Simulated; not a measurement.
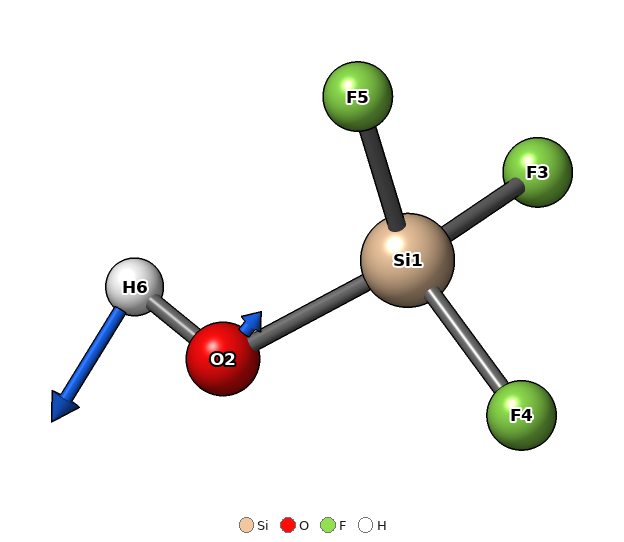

The arrows show one normal mode. Harmonic vibrations computed with RKS PBE0-D4/def2-TZVP at a stationary point of the same level.

Estimate its harmonic wavenumber.

773 cm⁻¹; it is mode 7 of 12 counted from the lowest.

Cost: the PBE0-D4/def2-TZVP vibrational analysis behind this (6 atoms in its input) took 2.2 min (wall time) on 4 threads of Intel Xeon at 2.5 GHz. The host was shared, so the time is rough. The program was a development build.
